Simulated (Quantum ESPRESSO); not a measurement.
# Al2O3(0001), one Al layer on each face, stepped through the number of units, part 10 of 13

Aim: how the results for Al2O3(0001), one Al layer on each face change with the number of units.

Quantum ESPRESSO 7.5; plane-wave DFT, PBE, GBRV ultrasoft pseudopotentials.

So far. Step 17 (Relaxation with pw.x, 4 units): The relaxation lowers the energy by 244 meV an atom.

## Step 21: Relaxing the ions, 5 units

System of this step: Al2O3(0001), one Al layer on each face, 5 units. The cell holds 25 atoms: 10 Al and 15 O. Its edges and angles: a = 4.815 Å, b = 4.815 Å, c = 26.482 Å, α = 90.0°, β = 90.0°, γ = 120.0°. It derives from Al2O3. Vacuum lies along c.

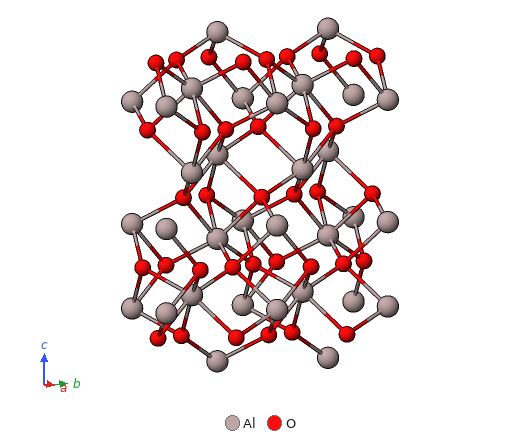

The cell of this step (aluminium light grey, oxygen red). 1×2×1 cells are drawn. Some periodic images of atoms are drawn too.

Contents of m3.relax.in:

```
&control
  prefix = 'm3.relax'
  outdir = './out'
  pseudo_dir = './pseudo'
  nstep = 90
  forc_conv_thr = 6e-05
  calculation = 'relax'
  etot_conv_thr = 1e-07
/
&system
  ibrav = 0
  nat = 25
  ntyp = 2
  ecutwfc = 40
  ecutrho = 200
  occupations = 'fixed'
/
&electrons
  conv_thr = 1e-10
  mixing_beta = 0.4
  electron_maxstep = 120
/
&ions
/
ATOMIC_SPECIES
  Al  26.9815  al_pbe_v1.uspp.F.UPF
  O   15.9990  o_pbe_v1.2.uspp.F.UPF
CELL_PARAMETERS angstrom
  4.81477010500000 0.00000000000000 0.00000000000000
  -2.40738505250000 4.16971322504447 0.00000000000000
  0.00000000000000 0.00000000000000 26.48155708475239
ATOMIC_POSITIONS crystal
  Al  0.333333333300 0.666666666700 0.302531584297
  O   0.360666666700 0.333333333300 0.334616067251
  O   0.666666666700 0.027333333300 0.334616067251
  O   0.972666666700 0.639333333300 0.334616067251
  Al  0.000000000000 0.000000000000 0.366700550204
  Al  0.666666666700 0.333333333300 0.385223550672
  O   0.306000000000 0.000000000000 0.417308033625
  O   0.000000000000 0.306000000000 0.417308033625
  O   0.694000000000 0.694000000000 0.417308033625
  Al  0.333333333300 0.666666666700 0.449392516579
  Al  0.000000000000 0.000000000000 0.467915517047
  O   0.027333333300 0.666666666700 0.500000000000
  O   0.333333333300 0.360666666700 0.500000000000
  O   0.639333333300 0.972666666700 0.500000000000
  Al  0.666666666700 0.333333333300 0.532084482953
  Al  0.333333333300 0.666666666700 0.550607483421
  O   0.972666666700 0.333333333300 0.582691966375
  O   0.666666666700 0.639333333300 0.582691966375
  O   0.360666666700 0.027333333300 0.582691966375
  Al  0.000000000000 0.000000000000 0.614776449328
  Al  0.666666666700 0.333333333300 0.633299449796
  O   0.694000000000 0.000000000000 0.665383932749
  O   0.000000000000 0.694000000000 0.665383932749
  O   0.306000000000 0.306000000000 0.665383932749
  Al  0.333333333300 0.666666666700 0.697468415703
K_POINTS automatic
  6 6 1 0 0 0
```

The run is started by

```
> OMP_NUM_THREADS=1 mpirun -n 8 pw.x -nk 2 -in m3.relax.in > m3.relax.out
```

Output:

```text
[banner, memory and clock lines left out]
Program PWSCF v.7.5 starts
[...]
Message from routine setup:
[...]
number of electrons       =       120.00
     number of Kohn-Sham states=           60
     kinetic-energy cutoff     =      40.0000  Ry
     charge density cutoff     =     200.0000  Ry
[...]
number of k points=     7
[...]
Dense  grid:   171507 G-vectors     FFT dimensions: (  45,  45, 225)
[...]
negative rho (up, down):  4.355E-04 0.000E+00
     Starting wfcs are  100 randomized atomic wfcs
[...]
negative rho (up, down):  4.778E-04 0.000E+00
[...]
estimated scf accuracy    <       7.19554942 Ry
[...]
negative rho (up, down):  6.213E-04 0.000E+00
[...]
estimated scf accuracy    <       0.31394263 Ry
[...]
negative rho (up, down):  7.066E-04 0.000E+00
[...]
estimated scf accuracy    <       0.39990941 Ry
[...]
negative rho (up, down):  7.364E-04 0.000E+00
[...]
estimated scf accuracy    <       0.10690944 Ry
[...]
negative rho (up, down):  8.153E-04 0.000E+00
[...]
estimated scf accuracy    <       0.13918045 Ry
[...]
negative rho (up, down):  8.552E-04 0.000E+00
[...]
estimated scf accuracy    <       0.01047934 Ry
[...]
negative rho (up, down):  8.947E-04 0.000E+00
[...]
estimated scf accuracy    <       0.00100725 Ry
[...]
negative rho (up, down):  9.272E-04 0.000E+00
[...]
estimated scf accuracy    <       0.00003213 Ry
[...]
negative rho (up, down):  9.357E-04 0.000E+00
[...]
estimated scf accuracy    <       0.00000932 Ry
[...]
negative rho (up, down):  9.420E-04 0.000E+00
[...]
estimated scf accuracy    <       0.00000121 Ry
[...]
negative rho (up, down):  9.457E-04 0.000E+00
[...]
estimated scf accuracy    <       0.00000077 Ry
[...]
negative rho (up, down):  9.473E-04 0.000E+00
[...]
estimated scf accuracy    <       0.00000004 Ry
[...]
negative rho (up, down):  9.482E-04 0.000E+00
[...]
estimated scf accuracy    <       0.00000002 Ry
[...]
negative rho (up, down):  9.487E-04 0.000E+00
[...]
estimated scf accuracy    <          5.1E-09 Ry
[...]
negative rho (up, down):  9.490E-04 0.000E+00
[...]
estimated scf accuracy    <          1.9E-09 Ry
[...]
negative rho (up, down):  9.492E-04 0.000E+00
[...]
estimated scf accuracy    <          1.9E-10 Ry
[...]
negative rho (up, down):  9.494E-04 0.000E+00
[...]
highest occupied level (ev):     1.3442
!    total energy              =    -554.20374477 Ry
     estimated scf accuracy    <          4.6E-11 Ry
[...]
one-electron contribution =   -7402.22249895 Ry
     hartree contribution      =    3759.33910476 Ry
     xc contribution           =    -154.79646680 Ry
     ewald contribution        =    3243.47611622 Ry
     convergence has been achieved in  17 iterations
     negative rho (up, down):  9.494E-04 0.000E+00
[...]
Total force =     0.447050     Total SCF correction =     0.000024
[...]
negative rho (up, down):  2.508E-03 0.000E+00
[...]
negative rho (up, down):  1.516E-03 0.000E+00
[...]
estimated scf accuracy    <       0.02216235 Ry
[...]
negative rho (up, down):  1.142E-03 0.000E+00
[...]
estimated scf accuracy    <       0.00231888 Ry
[...]
negative rho (up, down):  1.034E-03 0.000E+00
[...]
estimated scf accuracy    <       0.00037171 Ry
[...]
negative rho (up, down):  1.002E-03 0.000E+00
[...]
estimated scf accuracy    <       0.00005280 Ry
[...]
negative rho (up, down):  9.945E-04 0.000E+00
[...]
estimated scf accuracy    <       0.00000782 Ry
[...]
negative rho (up, down):  9.918E-04 0.000E+00
[...]
estimated scf accuracy    <       0.00000145 Ry
[...]
negative rho (up, down):  9.922E-04 0.000E+00
[...]
estimated scf accuracy    <       0.00000016 Ry
[...]
negative rho (up, down):  9.927E-04 0.000E+00
[...]
estimated scf accuracy    <       0.00000006 Ry
[...]
negative rho (up, down):  9.933E-04 0.000E+00
[...]
estimated scf accuracy    <          8.8E-09 Ry
[...]
negative rho (up, down):  9.936E-04 0.000E+00
[...]
estimated scf accuracy    <          5.5E-09 Ry
[...]
negative rho (up, down):  9.938E-04 0.000E+00
[...]
estimated scf accuracy    <          1.3E-09 Ry
[...]
negative rho (up, down):  9.939E-04 0.000E+00
[...]
estimated scf accuracy    <          1.7E-10 Ry
[...]
negative rho (up, down):  9.941E-04 0.000E+00
[...]
highest occupied level (ev):     0.8881
!    total energy              =    -554.36864947 Ry
     estimated scf accuracy    <          2.7E-12 Ry
[...]
one-electron contribution =   -7390.86540606 Ry
     hartree contribution      =    3753.27098397 Ry
     xc contribution           =    -155.06794902 Ry
     ewald contribution        =    3238.29372163 Ry
     convergence has been achieved in  13 iterations
     negative rho (up, down):  9.941E-04 0.000E+00
[...]
Total force =     0.290859     Total SCF correction =     0.000003
[...]
negative rho (up, down):  3.785E-03 0.000E+00
[...]
negative rho (up, down):  2.087E-03 0.000E+00
[...]
estimated scf accuracy    <       0.01777607 Ry
[...]
negative rho (up, down):  1.435E-03 0.000E+00
[...]
estimated scf accuracy    <       0.00220169 Ry
[...]
negative rho (up, down):  1.144E-03 0.000E+00
[...]
estimated scf accuracy    <       0.00049215 Ry
[...]
negative rho (up, down):  1.116E-03 0.000E+00
[...]
estimated scf accuracy    <       0.00006952 Ry
[...]
negative rho (up, down):  1.106E-03 0.000E+00
[...]
estimated scf accuracy    <       0.00000963 Ry
[...]
negative rho (up, down):  1.104E-03 0.000E+00
[...]
estimated scf accuracy    <       0.00000099 Ry
[...]
negative rho (up, down):  1.104E-03 0.000E+00
[...]
estimated scf accuracy    <       0.00000029 Ry
[...]
negative rho (up, down):  1.105E-03 0.000E+00
[...]
estimated scf accuracy    <       0.00000006 Ry
[...]
negative rho (up, down):  1.106E-03 0.000E+00
[...]
estimated scf accuracy    <          3.5E-09 Ry
[...]
negative rho (up, down):  1.106E-03 0.000E+00
[...]
estimated scf accuracy    <          7.1E-10 Ry
[...]
negative rho (up, down):  1.106E-03 0.000E+00
[...]
highest occupied level (ev):     0.3631
!    total energy              =    -554.46445206 Ry
     estimated scf accuracy    <          9.2E-11 Ry
[...]
one-electron contribution =   -7379.71801639 Ry
     hartree contribution      =    3746.29480062 Ry
[...]
negative rho (up, down):  1.182E-03 0.000E+00
[...]
Total force =     0.130571     Total SCF correction =     0.000019
[...]
negative rho (up, down):  1.433E-02 0.000E+00
[...]
negative rho (up, down):  4.066E-03 0.000E+00
[...]
estimated scf accuracy    <       0.01793842 Ry
[...]
negative rho (up, down):  1.754E-03 0.000E+00
[...]
estimated scf accuracy    <       0.00266389 Ry
[...]
negative rho (up, down):  1.314E-03 0.000E+00
[...]
estimated scf accuracy    <       0.00042117 Ry
[...]
negative rho (up, down):  1.218E-03 0.000E+00
[...]
estimated scf accuracy    <       0.00008110 Ry
[...]
negative rho (up, down):  1.204E-03 0.000E+00
[...]
estimated scf accuracy    <       0.00000859 Ry
[...]
negative rho (up, down):  1.200E-03 0.000E+00
[...]
estimated scf accuracy    <       0.00000207 Ry
[...]
negative rho (up, down):  1.199E-03 0.000E+00
[...]
estimated scf accuracy    <       0.00000019 Ry
[...]
negative rho (up, down):  1.200E-03 0.000E+00
[...]
estimated scf accuracy    <       0.00000024 Ry
[...]
negative rho (up, down):  1.200E-03 0.000E+00
[...]
estimated scf accuracy    <          3.3E-09 Ry
[...]
negative rho (up, down):  1.200E-03 0.000E+00
[...]
estimated scf accuracy    <          5.1E-09 Ry
[...]
negative rho (up, down):  1.201E-03 0.000E+00
[...]
estimated scf accuracy    <          1.3E-10 Ry
[...]
negative rho (up, down):  1.201E-03 0.000E+00
[...]
highest occupied level (ev):    -0.5513
!    total energy              =    -554.54883731 Ry
     estimated scf accuracy    <          1.5E-11 Ry
[...]
one-electron contribution =   -7378.74665879 Ry
     hartree contribution      =    3742.05416822 Ry
     xc contribution           =    -155.56864274 Ry
     ewald contribution        =    3237.71229599 Ry
     convergence has been achieved in  12 iterations
     negative rho (up, down):  1.201E-03 0.000E+00
[...]
Total force =     0.071617     Total SCF correction =     0.000012
[...]
negative rho (up, down):  2.132E-03 0.000E+00
[...]
negative rho (up, down):  1.519E-03 0.000E+00
[...]
estimated scf accuracy    <       0.00292117 Ry
[...]
negative rho (up, down):  1.306E-03 0.000E+00
[...]
estimated scf accuracy    <       0.00048466 Ry
[...]
negative rho (up, down):  1.255E-03 0.000E+00
[...]
estimated scf accuracy    <       0.00007494 Ry
[...]
negative rho (up, down):  1.231E-03 0.000E+00
[...]
estimated scf accuracy    <       0.00001289 Ry
[...]
negative rho (up, down):  1.226E-03 0.000E+00
[...]
estimated scf accuracy    <       0.00000153 Ry
[...]
negative rho (up, down):  1.226E-03 0.000E+00
[...]
estimated scf accuracy    <       0.00000025 Ry
[...]
negative rho (up, down):  1.226E-03 0.000E+00
[...]
estimated scf accuracy    <       0.00000002 Ry
[...]
negative rho (up, down):  1.226E-03 0.000E+00
[...]
estimated scf accuracy    <       0.00000002 Ry
[...]
negative rho (up, down):  1.226E-03 0.000E+00
[...]
estimated scf accuracy    <          5.4E-09 Ry
[...]
negative rho (up, down):  1.227E-03 0.000E+00
[...]
highest occupied level (ev):    -0.7421
!    total energy              =    -554.55475456 Ry
     estimated scf accuracy    <          4.0E-11 Ry
[...]
one-electron contribution =   -7386.06162953 Ry
     hartree contribution      =    3744.96774973 Ry
     xc contribution           =    -155.57790750 Ry
     ewald contribution        =    3242.11703274 Ry
     convergence has been achieved in  10 iterations
     negative rho (up, down):  1.227E-03 0.000E+00
[...]
Total force =     0.049303     Total SCF correction =     0.000014
[...]
negative rho (up, down):  1.384E-03 0.000E+00
[...]
negative rho (up, down):  1.314E-03 0.000E+00
[...]
estimated scf accuracy    <       0.00165244 Ry
[...]
negative rho (up, down):  1.274E-03 0.000E+00
[...]
estimated scf accuracy    <       0.00025143 Ry
[...]
negative rho (up, down):  1.259E-03 0.000E+00
[...]
estimated scf accuracy    <       0.00001879 Ry
[...]
negative rho (up, down):  1.253E-03 0.000E+00
[...]
estimated scf accuracy    <       0.00000259 Ry
[...]
negative rho (up, down):  1.251E-03 0.000E+00
[...]
estimated scf accuracy    <       0.00000035 Ry
[...]
negative rho (up, down):  1.250E-03 0.000E+00
[...]
estimated scf accuracy    <       0.00000004 Ry
[...]
negative rho (up, down):  1.250E-03 0.000E+00
[...]
estimated scf accuracy    <       0.00000001 Ry
[...]
negative rho (up, down):  1.251E-03 0.000E+00
[...]
estimated scf accuracy    <          8.0E-10 Ry
[...]
negative rho (up, down):  1.251E-03 0.000E+00
[...]
estimated scf accuracy    <          3.0E-10 Ry
[...]
negative rho (up, down):  1.251E-03 0.000E+00
[...]
highest occupied level (ev):    -0.7837
!    total energy              =    -554.55781353 Ry
     estimated scf accuracy    <          4.9E-11 Ry
[...]
one-electron contribution =   -7400.14061010 Ry
     hartree contribution      =    3751.82415469 Ry
     xc contribution           =    -155.60283789 Ry
     ewald contribution        =    3249.36147977 Ry
     convergence has been achieved in  10 iterations
     negative rho (up, down):  1.251E-03 0.000E+00
[...]
negative rho (up, down):  1.288E-03 0.000E+00
[...]
estimated scf accuracy    <       0.00015141 Ry
[...]
negative rho (up, down):  1.284E-03 0.000E+00
[...]
estimated scf accuracy    <       0.00003125 Ry
[...]
negative rho (up, down):  1.283E-03 0.000E+00
[...]
estimated scf accuracy    <       0.00000399 Ry
[...]
negative rho (up, down):  1.282E-03 0.000E+00
[...]
estimated scf accuracy    <       0.00000084 Ry
[...]
negative rho (up, down):  1.281E-03 0.000E+00
[...]
estimated scf accuracy    <       0.00000043 Ry
[...]
negative rho (up, down):  1.281E-03 0.000E+00
[...]
estimated scf accuracy    <       0.00000008 Ry
[...]
negative rho (up, down):  1.281E-03 0.000E+00
[...]
estimated scf accuracy    <          1.7E-09 Ry
[...]
negative rho (up, down):  1.281E-03 0.000E+00
[...]
estimated scf accuracy    <          2.3E-09 Ry
[...]
negative rho (up, down):  1.281E-03 0.000E+00
[...]
estimated scf accuracy    <          9.5E-11 Ry
[...]
negative rho (up, down):  1.281E-03 0.000E+00
[...]
estimated scf accuracy    <          5.6E-11 Ry
[...]
negative rho (up, down):  1.281E-03 0.000E+00
[...]
highest occupied level (ev):    -0.8520
!    total energy              =    -554.56154796 Ry
     estimated scf accuracy    <          7.5E-13 Ry
[...]
one-electron contribution =   -7527.10462460 Ry
     hartree contribution      =    3815.10343583 Ry
     xc contribution           =    -155.79309248 Ry
     ewald contribution        =    3313.23273329 Ry
     convergence has been achieved in  11 iterations
     negative rho (up, down):  1.281E-03 0.000E+00
[...]
Total force =     0.006128     Total SCF correction =     0.000003
[...]
negative rho (up, down):  1.269E-03 0.000E+00
[...]
negative rho (up, down):  1.274E-03 0.000E+00
[...]
estimated scf accuracy    <       0.00003115 Ry
[...]
negative rho (up, down):  1.277E-03 0.000E+00
[...]
estimated scf accuracy    <       0.00000359 Ry
[...]
negative rho (up, down):  1.279E-03 0.000E+00
[...]
estimated scf accuracy    <       0.00000042 Ry
[...]
negative rho (up, down):  1.280E-03 0.000E+00
[...]
estimated scf accuracy    <       0.00000008 Ry
[...]
negative rho (up, down):  1.281E-03 0.000E+00
[...]
estimated scf accuracy    <          7.7E-09 Ry
[...]
negative rho (up, down):  1.281E-03 0.000E+00
[...]
estimated scf accuracy    <          1.6E-09 Ry
[...]
negative rho (up, down):  1.281E-03 0.000E+00
[...]
estimated scf accuracy    <          8.7E-11 Ry
[...]
negative rho (up, down):  1.281E-03 0.000E+00
[...]
```

The job ended after 23 min (8 MPI ranks of Arm Neoverse N1, shared host; peak memory 1.1 GiB).

Relaxation path:

```csv
step,energy less that of the first step (eV),largest force (eV/Å)
1,0.0000,6.6457
2,-2.2436,4.6669
3,-3.5471,2.3236
4,-4.3211,1.1703
5,-4.6952,0.5769
6,-4.7757,0.4120
7,-4.8174,0.2583
8,-4.8313,0.1714
9,-4.8391,0.1779
10,-4.8466,0.1555
11,-4.8536,0.1370
12,-4.8603,0.1284
13,-4.8656,0.0849
14,-4.8682,0.0427
15,-4.8688,0.0291
16,-4.8690,0.0232
17,-4.8691,0.0171
18,-4.8692,0.0126
19,-4.8692,0.0050
20,-4.8692,0.0018
21,-4.8692,0.0012
```

The atoms that moved most (Å):

| atom | dx | dy | dz | length |
| --- | --- | --- | --- | --- |
| Al1 | 0.000 | 0.000 | 0.738 | 0.738 |
| Al25 | 0.000 | 0.000 | -0.738 | 0.738 |
| Al20 | 0.000 | 0.000 | 0.190 | 0.190 |
| Al6 | 0.000 | 0.000 | -0.190 | 0.190 |
| O23 | -0.032 | -0.073 | 0.002 | 0.080 |
| O4 | -0.032 | 0.073 | -0.002 | 0.080 |
| O2 | -0.047 | -0.064 | -0.002 | 0.080 |
| O22 | -0.047 | 0.064 | 0.002 | 0.080 |

The relaxation lowers the energy by 195 meV an atom.

This step gave:

```
free energy                    : -7545.1953 eV
valence top, on the run's zero : -0.8247 eV
```

## Step 22: SCF with pw.x, 5 units

Contents of m3.f0.in:

```
&control
  prefix = 'm3.f0'
  outdir = './out'
  pseudo_dir = './pseudo'
  calculation = 'scf'
  tprnfor = .true.
  tefield = .true.
  dipfield = .true.
/
&system
  ibrav = 0
  nat = 25
  ntyp = 2
  ecutwfc = 40
  ecutrho = 200
  occupations = 'fixed'
  edir = 3
  emaxpos = 0.97
  eopreg = 0.04
  eamp = 0.0
  nbnd = 64
/
&electrons
  conv_thr = 1e-09
  mixing_beta = 0.4
  electron_maxstep = 120
  mixing_mode = 'plain'
/
ATOMIC_SPECIES
  Al  26.9815  al_pbe_v1.uspp.F.UPF
  O   15.9990  o_pbe_v1.2.uspp.F.UPF
CELL_PARAMETERS angstrom
  4.81477010500000 0.00000000000000 0.00000000000000
  -2.40738505250000 4.16971322504447 0.00000000000000
  0.00000000000000 0.00000000000000 26.48155708475239
ATOMIC_POSITIONS crystal
  Al  0.333333333300 0.666666666700 0.330403329700
  O   0.343163047600 0.317922409100 0.334557237700
  O   0.682077590900 0.025240638400 0.334557237700
  O   0.974759361600 0.656836952400 0.334557237700
  Al  0.000000000000 0.000000000000 0.367906759500
  Al  0.666666666700 0.333333333300 0.378057732800
  O   0.310542776600 -0.000981920200 0.416604826100
  O   0.000981920200 0.311524696800 0.416604826100
  O   0.688475303200 0.689457223400 0.416604826100
  Al  0.333333333300 0.666666666700 0.449965413500
  Al  0.000000000000 0.000000000000 0.467815428100
  O   0.026570669100 0.666666666700 0.500000000000
  O   0.333333333300 0.359904002500 0.500000000000
  O   0.640095997500 0.973429330900 0.500000000000
  Al  0.666666666700 0.333333333300 0.532184571900
  Al  0.333333333300 0.666666666700 0.550034586500
  O   0.978191363500 0.334315253500 0.583395173900
  O   0.665684746500 0.643876109900 0.583395173900
  O   0.356123890100 0.021808636500 0.583395173900
  Al  0.000000000000 0.000000000000 0.621942267200
  Al  0.666666666700 0.333333333300 0.632093240500
  O   0.691907305100 0.015410924200 0.665442762300
  O   -0.015410924200 0.676496380900 0.665442762300
  O   0.323503619100 0.308092694900 0.665442762300
  Al  0.333333333300 0.666666666700 0.669596670300
K_POINTS automatic
  6 6 1 0 0 0
```

The run is started by

```
> OMP_NUM_THREADS=1 mpirun -n 8 pw.x -nk 2 -in m3.f0.in > m3.f0.out
```

Output:

```text
[banner, memory and clock lines left out]
Program PWSCF v.7.5 starts
[...]
number of electrons       =       120.00
     number of Kohn-Sham states=           64
     kinetic-energy cutoff     =      40.0000  Ry
     charge density cutoff     =     200.0000  Ry
[...]
number of k points=    20
[...]
Dense  grid:   171507 G-vectors     FFT dimensions: (  45,  45, 225)
[...]
negative rho (up, down):  5.355E-04 0.000E+00
[...]
Starting wfcs are  100 randomized atomic wfcs
[...]
negative rho (up, down):  6.146E-04 0.000E+00
[...]
estimated scf accuracy    <       5.96451052 Ry
[...]
negative rho (up, down):  7.822E-04 0.000E+00
[...]
estimated scf accuracy    <       0.19479829 Ry
[...]
negative rho (up, down):  1.152E-03 0.000E+00
[...]
estimated scf accuracy    <       0.07912515 Ry
[...]
negative rho (up, down):  1.251E-03 0.000E+00
[...]
estimated scf accuracy    <       0.01953861 Ry
[...]
negative rho (up, down):  1.244E-03 0.000E+00
[...]
estimated scf accuracy    <       0.00210098 Ry
[...]
negative rho (up, down):  1.249E-03 0.000E+00
[...]
estimated scf accuracy    <       0.00153715 Ry
[...]
negative rho (up, down):  1.263E-03 0.000E+00
[...]
estimated scf accuracy    <       0.00008054 Ry
[...]
negative rho (up, down):  1.269E-03 0.000E+00
[...]
estimated scf accuracy    <       0.00002888 Ry
[...]
negative rho (up, down):  1.273E-03 0.000E+00
[...]
estimated scf accuracy    <       0.00000196 Ry
[...]
negative rho (up, down):  1.274E-03 0.000E+00
[...]
estimated scf accuracy    <       0.00000004 Ry
[...]
negative rho (up, down):  1.276E-03 0.000E+00
[...]
Total length         48.0412 bohr
[...]
estimated scf accuracy    <       0.00000001 Ry
[...]
negative rho (up, down):  1.278E-03 0.000E+00
[...]
Computed dipole along edir(3) :
        Dipole                0.0000 Ry au,          0.0000 Debye
        Dipole field          0.0000 Ry au,
        Potential amp.       -0.0000 Ry
        Total length         48.0412 bohr
[...]
highest occupied, lowest unoccupied level (ev):    -0.8247    3.8495
!    total energy              =    -554.56162367 Ry
     estimated scf accuracy    <          3.6E-10 Ry
[...]
one-electron contribution =   -7530.30654184 Ry
     hartree contribution      =    3816.80822775 Ry
     xc contribution           =    -155.79235270 Ry
     ewald contribution        =    3314.72904312 Ry
     electric field correction =       0.00000000 Ry
     convergence has been achieved in  12 iterations
     negative rho (up, down):  1.278E-03 0.000E+00
[...]
Total force =     0.000105     Total SCF correction =     0.000017
[...]
```

Run time: 3 min. Hardware: 8 MPI ranks; peak memory 1.3 GiB.

Read from the output:

* dipole along the normal: 0 e·Å
* conduction bottom, on the run's zero: 3.849 eV
* gap by band count: 4.674 eV

(Continued in part 11 of 13.)

[Logs are printed without paths, hosts, clocks, repeated set-up lines and the standing remarks that a program may print on its own settings, such as how far it seeks lower states.]

[Hosts, paths, dates, database ids (printed as entryN), source tags and the programs' standing remarks are cut or masked in the printed files.]

[Maps of the electrostatic potential energy from the unnamed code leave out the sawtooth potential of an applied field or a dipole correction, so their vacuum need not be flat; planar profiles and work functions include it.]
